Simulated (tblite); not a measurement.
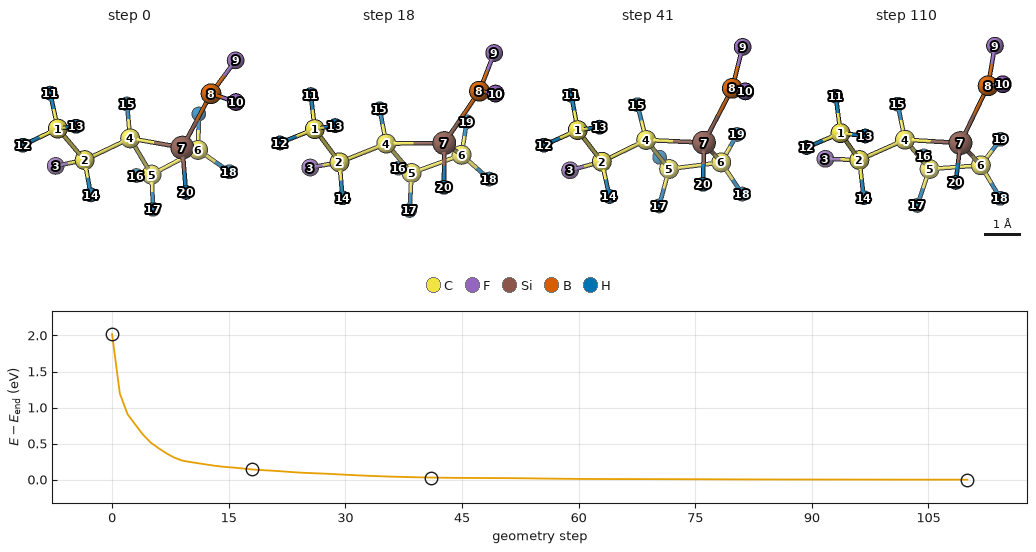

Frames of a relaxation of C$_{5}$H$_{10}$BF$_{3}$Si, marked on the history of the run. Style: ball-and-stick. Shown from a free direction.

Theory: GFN2-xTB geometry optimisation, gas phase in tblite 0.8.0. 

What happens along the run?

After 110 geometry steps the energy has fallen by 2.020 eV. The atom that moves furthest after the best rigid fit is H19 (1.01 Å). By element the largest moves are H 1.01 Å, F 0.68 Å, C 0.47 Å, B 0.23 Å, Si 0.14 Å. Some distances before and after: B8–F9 1.466 → 1.318 Å, B8–F10 1.464 → 1.319 Å, C4–Si7 1.842 → 1.928 Å, Si7–B8 1.913 → 1.970 Å. Among the angles between lasting bonds that change: C4–C5–C6 87.5° → 99.7°, C6–Si7–B8 109.8° → 120.8°, C2–C4–C5 106.1° → 115.5°. Among other motions, torsion angles change about C5–C6 by about 30°, C4–C5 by about 30°, C6–Si7 by about 20°. The run took 1.7 s on 1 thread of Arm Neoverse N1 (shared host). From step 0 to 18: H17 moves most (0.41 Å), energy −1.878 eV. From step 18 to 41: H atoms move most (0.49 Å), energy −0.112 eV. From step 41 to 110: F3 moves most (0.35 Å), energy −0.030 eV.
